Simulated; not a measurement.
# Stack of 1T-CaCl2 under WGe2As4, shifted by two thirds of the diagonal in a perpendicular field, part 2 of 4

What dipole does a perpendicular field induce in the stack of 1T-CaCl2 under WGe2As4, shifted by two thirds of the diagonal, and does the gap follow? A positive field points along +c.

Plane-wave DFT, PBE-D3(BJ), built-in PAW.

So far. Step 2 (Relaxing the slab): The lattice constant a goes from 3.746 to 3.703 Å.

### Step 3. Single point, field 0, start network

A sawtooth potential applies the field, turning back in the middle of the vacuum. With the dipole correction the typed value is the field outside the slab. The induced dipole is small, so the SCF threshold is tight.

The cell differs from the one that the last finished run ended in (c 62.376 → 34.400 Å).

Input file input.yaml:

```yaml
crystal:
  lattice:
    - [3.703173957, 0.0, 0.0]
    - [-1.8515869785, 3.2070427214, 0.0]
    - [0.0, 0.0, 34.4000600768]
  atoms:
    - { symbol: Cl, position: [0.6666666667, 0.3333333333, 0.2616274501] }
    - { symbol: Ca, position: [0.0, 0.0, 0.3080224595] }
    - { symbol: Cl, position: [0.3333333333, 0.6666666667, 0.3542493016] }
    - { symbol: As, position: [0.6666666667, 0.3333333333, 0.4453208328] }
    - { symbol: Ge, position: [0.0, 0.0, 0.4790257741] }
    - { symbol: As, position: [0.0, 0.0, 0.5497845828] }
    - { symbol: W, position: [0.6666666667, 0.3333333333, 0.5917722762] }
    - { symbol: As, position: [0.0, 0.0, 0.6337640487] }
    - { symbol: Ge, position: [0.0, 0.0, 0.7045619851] }
    - { symbol: As, position: [0.6666666667, 0.3333333333, 0.7383725499] }
kpoints:
  mp_grid: { grid: [12, 12, 1] }
  band_path:
    path: [[0, 0, 0], [0.5, 0, 0], [0.33333333, 0.33333333, 0], [0, 0, 0]]
    npoints: 16
hamiltonian:
  xc: pbe
  dispersion: d3bj
scf:
  occupations: { method: fermi_dirac, width: 0.05 }
  convergence: { dr2_threshold: 1.0e-10 }
efield:
  axis: 3
  dipole_correction: true
  ramp_position: 0.97
  ramp_width: 0.06
  amplitude: 0
output:
  dos: { projected: true, e_range: [-6, 5] }
  bader: true
  write_potential: true
  write_density: true
  volumetric_format: npy
  elf: true
```

Run with:

```bash
dft run input.yaml --threads 4 --pin off --max-ram 12288MiB --backend cpu --events-out ev --progress --plain --runs-dir out
```

Numbers of over 12 decimals in the logs are rounded to 6 here.

What it wrote:

```text
[...]
Crystal: 10 atoms, lattice volume = 408.543 Å³
Basis set: ecut = 420 eV, 8011 PW (Γ)
Bands: 76, of which v1, the nominal top of the filled ones, is band 63 counted from 1 (62 counted from 0)
Symmetry: 6 space group operations
[...]
k-points: 19 of 144 (time reversal used)
[...]
SCF iter   1: F=—  HF=-42385.024828 eV  |F-HF|=—  |Δ(HF+E_count)|=         —  Δρ=3.81e-3  dr2=6.59e-1  ethr=1.77e-3  p=0.048 e·Å  D=2.15e-2 V/Å  ΔV_dip=-0.74 eV  dr2_dipole=1.20e-2  V_vac-E_F(+/−)=5.11/5.85 eV  ⟨swp⟩=10.4  Hψ=6426  notcnv=0  defer=25
efield: sawtooth ramp at fractional position 0.9700 (set: `efield.ramp_position`, or a place that a band, a saddle search or an elastic batch's reference lends), width 0.0600; the density the first Hamiltonian is built on has a dipole p = 0.048 e·Å; the dipole correction subtracts the counter field D = 2.15e-2 V/Å, which shifts the + side's vacuum level by -0.74 eV against the − side's; the planar-averaged density in the ramp window peaks in size at 2.3e-5 e/Å³
[...]
SCF iter   2: F=—  HF=-42386.267089 eV  |F-HF|=—  |Δ(HF+E_count)|=    1.24e0  Δρ=2.20e-2  dr2=8.73e1  ethr=5.23e-4  p=-0.139 e·Å  D=-6.15e-2 V/Å  ΔV_dip=2.12 eV  dr2_dipole=3.25e1  V_vac-E_F(+/−)=4.11/1.99 eV  ⟨swp⟩=7.8  Hψ=3126  notcnv=0  defer=93  recentre
[...]
SCF iter  19: F=-42384.956815 eV  HF=-42384.956815 eV  |F-HF|=2.18e-10  |Δ(HF+E_count)|=  1.53e-10  Δρ=5.53e-8  dr2=9.17e-12  ethr=1.00e-12  p=-0.010 e·Å  D=-4.51e-3 V/Å  ΔV_dip=0.15 eV  dr2_dipole=2.82e-14  V_vac-E_F(+/−)=4.62/4.47 eV  ⟨swp⟩=15.6  Hψ=5118  notcnv=0
the search or the solves at the SCF's close seem to have found levels that the self-consistency loop had missed (the run counts 1). By its estimate they hold under 1e-12 electrons; where the run keeps them, the occupations were computed again with them
SCF 1 converged in 19 iterations: F = -42384.956815 eV  dr2 = 9.17e-12
[...]
NSCF: frozen V_eff on 49 k-points
efield: sawtooth ramp at fractional position 0.9700 (kept from the solve that this one continues, or follows in the run), width 0.0600; the density the first Hamiltonian is built on has a dipole p = -0.010 e·Å; the dipole correction subtracts the counter field D = -4.51e-3 V/Å, which shifts the + side's vacuum level by +0.15 eV against the − side's; the planar-averaged density in the ramp window peaks in size at 1.0e-5 e/Å³
WARN: The output density's exchange-correlation potential varies sharply where the density is thin. Do not read a vacuum level from v_tot or v_xc, or from such a field of the output density. On a cell that repeats whose density bears no net charge and no dipole along the vacuum's axis use v_es (v_loc + v_h of the components); under efield.dipole_correction with no amplitude use v_es + v_field, which holds any externa [...]
SCF converged after 19 iterations
Free energy (F): -42384.956815 eV
[...]
Internal energy: -42384.956168 eV  (E = F + TS)
E sigma→0 (E₀):  -42384.956492 eV
Entropy (-TS):   -0.000647 eV (-0.065 meV/atom)
Fermi energy:    3.045338 eV
Dipole field:    D = -0.004505 V/Å  (p = -0.010171 e·Å, saw-weighted, corrected)
Work function:   Φ+ = 4.6230 eV   Φ− = 4.4680 eV
Levels:          The Fermi level and band energies are counted from a zero that moves with the ramp; work functions are not
[...]
--- Band table (eV; the first three rows and the last of 19) ---
  k-point 0: bands = [... 59 lower, 2.3640, 2.4243, 2.4243, 2.8204, 4.5551, 4.6015, 5.5666, 5.5741, ... 9 higher]
  k-point 1: bands = [... 59 lower, 2.0488, 2.1763, 2.2437, 2.8157, 4.9863, 5.0501, 5.4783, 5.5838, ... 9 higher]
  k-point 2: bands = [... 59 lower, 1.7589, 1.8391, 1.9692, 2.6086, 4.7313, 4.7845, 5.3143, 5.4307, ... 9 higher]
  k-point 18: bands = [... 59 lower, 0.2586, 1.0561, 1.7867, 2.6753, 3.2416, 3.6088, 4.6557, 4.8326, ... 9 higher]
--- Bader charges: 10 sites ---
  site symbol  charge [e]  shift [e]
     0     Cl     -0.7489     0.0001
     1     Ca      1.4954     0.0002
     2     Cl     -0.7601     0.0001
     3     As     -0.2776     0.0002
     4     Ge      0.4031     0.0003
     5     As     -0.5418     0.0004
     6      W      0.8597     0.0007
     7     As     -0.5414     0.0004
     8     Ge      0.4033     0.0002
     9     As     -0.2918     0.0002
  estimated error of the sums over rays = 8.2e-4 e
```

The job ended after 55 s (4 threads of Intel Xeon Platinum 8375C at 2.90GHz (Ice Lake), shared host; peak memory 1.7 GiB; 3.6 min of CPU time).

Numbers from this step:

- energy at zero smearing: -42384.9565 eV
- dipole along the normal: -0.01017 e·Å
- gap along the path: 0.4057 eV
- smallest direct gap along the path: 0.5663 eV
- step between the vacuum levels: 0.1550 eV
- ionisation energy, upper face: 4.832 eV
- electron affinity, upper face: 4.427 eV
- ionisation energy, lower face: 4.677 eV
- gap, the smaller of path and mesh: 0.4057 eV

The electron's electrostatic potential energy less the Fermi level oscillates, so the rows of the table below give means over windows of 2 Å about each position, cut where the curve ends. Its maxima inside the range that stand out by 2 % of the span (Å: eV): 14.0: 1.05, 18.2: -1.38, 22.6: -1.37. Its minima: 11.2: -7.04, 15.9: -4.72, 20.4: -7.60, 24.8: -4.69.

Running mean over a fixed 2.7 Å (it still follows the layers) of the planar mean; the ramp of the sawtooth is left out. Table of electron's electrostatic potential energy less the Fermi level by z; means over each step:

| z (Å) | electron's electrostatic potential energy less the Fermi level (eV) |
| --- | --- |
| 4 | 4.47 |
| 6 | 4.40 |
| 8 | 0.585 |
| 10 | -6.23 |
| 12 | -4.20 |
| 14 | 0.127 |
| 16 | -3.94 |
| 18 | -2.31 |
| 20 | -6.79 |
| 22 | -3.37 |
| 24 | -3.67 |
| 26 | -0.792 |
| 28 | 4.18 |
| 30 | 4.62 |

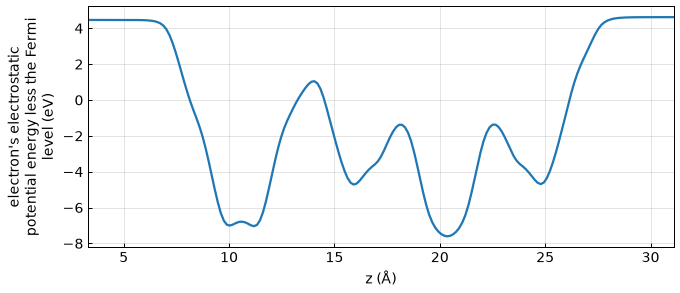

Electron's electrostatic potential energy less the Fermi level against z.

The density of states has structure finer than the step of the table below, so its rows give means over 0.25 eV, whole bins alone (the curve runs from -6 to 2.19 eV). Peaks (eV: height): -5.420: 21.4, -4.950: 21.6, -4.810: 13.9, -4.540: 16.2, -4.430: 16.7, -4.320: 14.2, 1.610: 14.6.

The density of states by energy, zero at the Fermi level of the run, which the smearing sets inside the gap; means over each step:

| energy (eV) | density of states (states/eV a cell) |
| --- | --- |
| -5.75 | 3.87 |
| -5.50 | 8.84 |
| -5.25 | 4.39 |
| -5.00 | 10.4 |
| -4.75 | 10.8 |
| -4.50 | 13.1 |
| -4.25 | 10.7 |
| -4.00 | 5.46 |
| -3.75 | 4.34 |
| -3.50 | 3.31 |
| -3.25 | 4.37 |
| -3.00 | 5.04 |
| -2.75 | 6.02 |
| -2.50 | 7.94 |
| -2.25 | 5.17 |
| -2.00 | 7.97 |
| -1.75 | 6.66 |
| -1.50 | 4.53 |
| -1.25 | 3.22 |
| -1.00 | 4.90 |
| -0.75 | 2.54 |
| -0.50 | 1.21 |
| -0.25 | 0.453 |
| 0.00 | 0 |
| 0.25 | 0.691 |
| 0.50 | 1.58 |
| 0.75 | 3.02 |
| 1.00 | 2.69 |
| 1.25 | 3.07 |
| 1.50 | 5.86 |
| 1.75 | 7.84 |
| 2.00 | 7.16 |

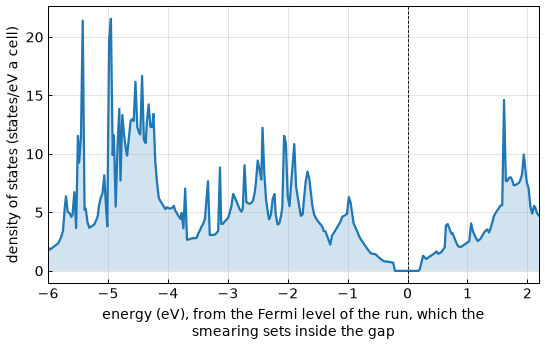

Density of states, plotted against energy.

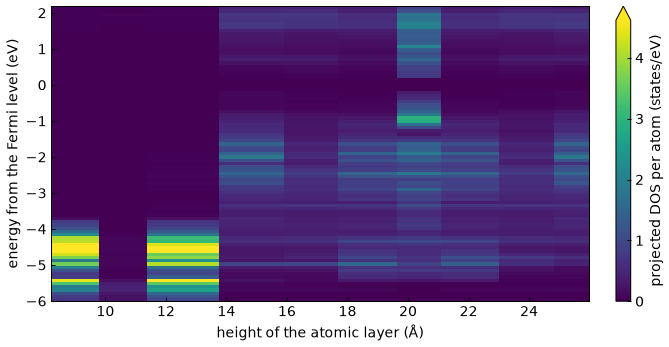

Projected DOS per atom over height of the atomic layer and energy from the Fermi level. Layers: Cl Ca Cl As Ge As W As Ge As from below.

Electronic bands along the path, in eV, zero at the Fermi level of the run, which the smearing sets inside the gap:

| point | band 60 | band 61 | band 62 | band 63 | band 64 | band 65 | band 66 | band 67 |
| --- | --- | --- | --- | --- | --- | --- | --- | --- |
| Γ | -0.68 | -0.62 | -0.62 | -0.23 | 1.51 | 1.56 | 2.52 | 2.53 |
| M | -2.28 | -2.08 | -1.38 | -1.26 | 0.89 | 1.08 | 1.12 | 1.22 |
| K | -2.79 | -1.99 | -1.26 | -0.37 | 0.20 | 0.56 | 1.61 | 1.79 |
| Γ | -0.68 | -0.62 | -0.62 | -0.23 | 1.51 | 1.56 | 2.52 | 2.53 |

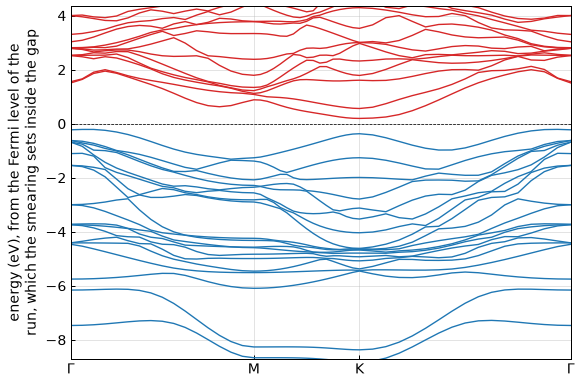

Electronic bands along the path; lines of filled and empty bands in two colours.

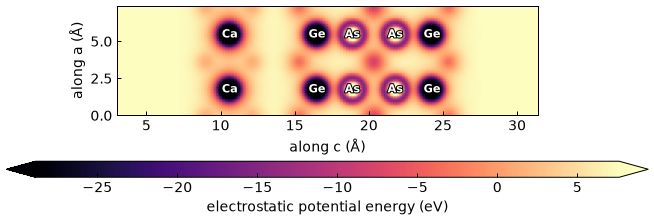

Electrostatic potential energy in the ca plane at fractional y = 1.000, with atoms of Ca and Ge and As within 0.2 Å of it. With pseudopotentials it is smooth inside the atoms' cores, unlike the true potential. The map starts off the cell's origin, so that atoms lie inside it. The far vacuum is left out of the map.

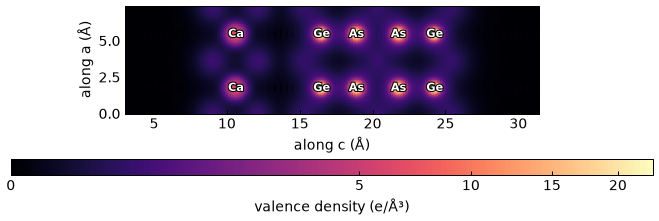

Valence density in the ca plane at fractional y = 1.000, with atoms of Ca and Ge and As within 0.2 Å of it. It is the smooth field of the valence electrons, not physical close to the nuclei. The map starts off the cell's origin, so that atoms lie inside it. The colour scale is stretched toward low values. The far vacuum is left out of the map.

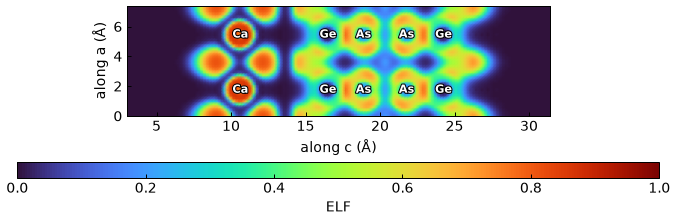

ELF in the ca plane at fractional y = 1.000, with atoms of Ca and Ge and As within 0.2 Å of it. It is the smooth field of the valence electrons, not physical close to the nuclei. The map starts off the cell's origin, so that atoms lie inside it. The far vacuum is left out of the map.

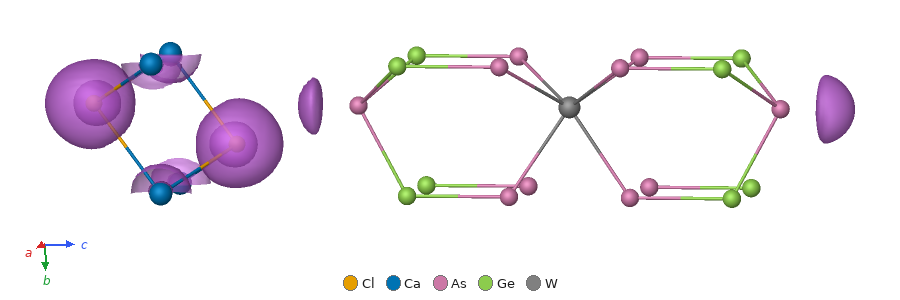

Surface of ELF = 0.82.

The gap is 0.41 eV, with the valence edge 4.83 eV and the conduction edge 4.43 eV under the upper vacuum level. Spin-orbit coupling, left out in this run, matters for the bands of elements this heavy.

### Step 4. Atoms held, field 0.05 V/Å

Edit input.yaml of step 3 so:

```diff
@@ -32,6 +32,4 @@
   ramp_width: 0.06
-  amplitude: 0
+  amplitude: 0.05
 output:
-  dos: { projected: true, e_range: [-6, 5] }
-  bader: true
   write_potential: true
@@ -39,2 +37 @@
   volumetric_format: npy
-  elf: true
```

What it wrote:

```text
[...]
Crystal: 10 atoms, lattice volume = 408.543 Å³
Basis set: ecut = 420 eV, 8011 PW (Γ)
Bands: 76, of which v1, the nominal top of the filled ones, is band 63 counted from 1 (62 counted from 0)
Symmetry: 6 space group operations
[...]
k-points: 19 of 144 (time reversal used)
[...]
k-point 0: bands = [... 59 lower, 2.3968, 2.4719, 2.4719, 2.8599, 4.5910, 4.6450, 5.5203, 5.6138, ... 9 higher]
  k-point 1: bands = [... 59 lower, 2.0892, 2.2099, 2.2905, 2.8555, 5.0215, 5.0911, 5.5006, 5.5624, ... 9 higher]
  k-point 2: bands = [... 59 lower, 1.7938, 1.8847, 2.0094, 2.6486, 4.7736, 4.8209, 5.2708, 5.4700, ... 9 higher]
  k-point 18: bands = [... 59 lower, 0.2984, 1.0960, 1.8274, 2.7155, 3.2818, 3.6488, 4.6958, 4.8717, ... 9 higher]
[key lines of the parts left out:]
SCF converged after 16 iterations
Free energy (F): -42384.957636 eV
Fermi energy:    3.085335 eV
Dipole field:    D = 0.019043 V/Å  (p = 0.042995 e·Å, saw-weighted, corrected)
```

It took 31 s on 4 threads; peak memory 1.5 GiB; 2 min of CPU time.

The dipole is 0.0430 e·Å, 0.0532 e·Å from its value without field, and the gap 0.406 eV.

### Step 5. Single point, field -0.05 V/Å

Edit input.yaml of step 4 so:

```diff
@@ -32,3 +32,3 @@
   ramp_width: 0.06
-  amplitude: 0.05
+  amplitude: -0.05
 output:
```

What it wrote:

```text
[...]
Crystal: 10 atoms, lattice volume = 408.543 Å³
Basis set: ecut = 420 eV, 8011 PW (Γ)
Bands: 76, of which v1, the nominal top of the filled ones, is band 63 counted from 1 (62 counted from 0)
Symmetry: 6 space group operations
[...]
k-points: 19 of 144 (time reversal used)
[...]
k-point 0: bands = [... 59 lower, 2.3283, 2.3792, 2.3792, 2.7807, 4.5110, 4.5655, 5.5339, 5.5339, ... 9 higher]
  k-point 1: bands = [... 59 lower, 2.0080, 2.1399, 2.1993, 2.7758, 4.9438, 5.0144, 5.4427, 5.5948, ... 9 higher]
  k-point 2: bands = [... 59 lower, 1.7215, 1.7957, 1.9288, 2.5684, 4.6848, 4.7512, 5.3574, 5.3914, ... 9 higher]
  k-point 18: bands = [... 59 lower, 0.2184, 1.0159, 1.7461, 2.6349, 3.2012, 3.5685, 4.6154, 4.7927, ... 9 higher]
[key lines of the parts left out:]
SCF converged after 16 iterations
Free energy (F): -42384.958653 eV
Fermi energy:    3.005175 eV
Dipole field:    D = -0.028054 V/Å  (p = -0.063339 e·Å, saw-weighted, corrected)
```

The job ended after 31 s (4 threads; peak memory 1.5 GiB; 2 min of CPU time).

The dipole is -0.0633 e·Å, -0.0532 e·Å from its value without field, and the gap 0.405 eV.

### Step 6. Single point, field 0.1 V/Å

Edit input.yaml of step 5 so:

```diff
@@ -30,5 +30,5 @@
   dipole_correction: true
-  ramp_position: 0.97
-  ramp_width: 0.06
-  amplitude: -0.05
+  ramp_position: 0.9677
+  ramp_width: 0.0695
+  amplitude: 0.1
 output:
```

What it wrote:

```text
[...]
Crystal: 10 atoms, lattice volume = 408.543 Å³
Basis set: ecut = 420 eV, 8011 PW (Γ)
Bands: 76, of which v1, the nominal top of the filled ones, is band 63 counted from 1 (62 counted from 0)
Symmetry: 6 space group operations
[...]
k-points: 19 of 144 (time reversal used)
[...]
k-point 0: bands = [... 59 lower, 2.4231, 2.5159, 2.5159, 2.8946, 4.6159, 4.6887, 5.4685, 5.6481, ... 9 higher]
  k-point 1: bands = [... 59 lower, 2.1244, 2.2369, 2.3339, 2.8904, 5.0449, 5.1317, 5.4802, 5.5672, ... 9 higher]
  k-point 2: bands = [... 59 lower, 1.8220, 1.9269, 2.0443, 2.6837, 4.8052, 4.8569, 5.2227, 5.5037, ... 9 higher]
  k-point 18: bands = [... 59 lower, 0.3329, 1.1308, 1.8634, 2.7506, 3.3170, 3.6836, 4.7309, 4.9052, ... 9 higher]
[key lines of the parts left out:]
SCF converged after 16 iterations
Free energy (F): -42384.961115 eV
Fermi energy:    3.120312 eV
Dipole field:    D = 0.042592 V/Å  (p = 0.096162 e·Å, saw-weighted, corrected)
```

Run time: 32 s. Hardware: 4 threads; peak memory 1.5 GiB.

The dipole is 0.0962 e·Å, 0.106 e·Å from its value without field, and the gap 0.407 eV.

### Step 7. Atoms held, field 0.2 V/Å

Edit input.yaml of step 6 so:

```diff
@@ -32,3 +32,3 @@
   ramp_width: 0.0695
-  amplitude: 0.1
+  amplitude: 0.2
 output:
```

What it wrote:

```text
[...]
Crystal: 10 atoms, lattice volume = 408.543 Å³
Basis set: ecut = 420 eV, 8011 PW (Γ)
Bands: 76, of which v1, the nominal top of the filled ones, is band 63 counted from 1 (62 counted from 0)
Symmetry: 6 space group operations
[...]
k-points: 19 of 144 (time reversal used)
[...]
k-point 0: bands = [... 59 lower, 2.4782, 2.6105, 2.6105, 2.9688, 4.6629, 4.7863, 5.3668, 5.6487, ... 9 higher]
  k-point 1: bands = [... 59 lower, 2.1989, 2.2929, 2.4275, 2.9651, 5.0793, 5.2239, 5.4054, 5.5405, ... 9 higher]
  k-point 2: bands = [... 59 lower, 1.8802, 2.0185, 2.1185, 2.7587, 4.8584, 4.9434, 5.1340, 5.5734, ... 9 higher]
  k-point 18: bands = [... 59 lower, 0.4057, 1.2046, 1.9407, 2.8252, 3.3917, 3.7573, 4.8057, 4.9744, ... 9 higher]
[key lines of the parts left out:]
SCF converged after 16 iterations
Free energy (F): -42384.976048 eV
Fermi energy:    3.194931 eV
Dipole field:    D = 0.089691 V/Å  (p = 0.202501 e·Å, saw-weighted, corrected)
```

Wall time 32 s (4 threads); peak memory 1.5 GiB; 2.1 min of CPU time.

The dipole is 0.203 e·Å, 0.213 e·Å from its value without field, and the gap 0.407 eV.

### Step 8. Atoms held, field 0.3 V/Å

Edit input.yaml of step 7 so:

```diff
@@ -30,6 +30,8 @@
   dipole_correction: true
-  ramp_position: 0.9677
-  ramp_width: 0.0695
-  amplitude: 0.2
+  ramp_position: 0.9656
+  ramp_width: 0.0737
+  amplitude: 0.3
 output:
+  dos: { projected: true, e_range: [-6, 5] }
+  bader: true
   write_potential: true
@@ -37 +39,2 @@
   volumetric_format: npy
+  elf: true
```

What it wrote:

```text
[...]
Crystal: 10 atoms, lattice volume = 408.543 Å³
Basis set: ecut = 420 eV, 8011 PW (Γ)
Bands: 76, of which v1, the nominal top of the filled ones, is band 63 counted from 1 (62 counted from 0)
Symmetry: 6 space group operations
[...]
k-points: 19 of 144 (time reversal used)
[...]
--- Bader charges: 10 sites ---
  site symbol  charge [e]  shift [e]
     0     Cl     -0.7569     0.0001
     1     Ca      1.4950     0.0002
     2     Cl     -0.7563     0.0001
     3     As     -0.2954     0.0002
     4     Ge      0.4054     0.0003
     5     As     -0.5408     0.0004
     6      W      0.8598     0.0007
     7     As     -0.5424     0.0004
     8     Ge      0.4011     0.0002
     9     As     -0.2693     0.0002
  estimated error of the sums over rays = 7.8e-4 e
[key lines of the parts left out:]
SCF converged after 16 iterations
Free energy (F): -42385.001617 eV
Fermi energy:    3.268747 eV
Dipole field:    D = 0.136808 V/Å  (p = 0.308878 e·Å, saw-weighted, corrected)
```

Wall time 54 s (4 threads); peak memory 1.7 GiB.

The dipole is 0.309 e·Å, 0.319 e·Å from its value without field, and the gap 0.406 eV.

(Part 2 of 4 ends here.)

[Logs are printed without paths, hosts, clocks, repeated set-up lines and the standing remarks that a program may print on its own settings, such as how far it seeks lower states.]

[Hosts, paths, dates, database ids (printed as entryN), source tags and the programs' standing remarks are cut or masked in the printed files.]

[Maps of the electrostatic potential energy from the program leave out the sawtooth potential of an applied field or a dipole correction, so their vacuum need not be flat; planar profiles and work functions include it.]
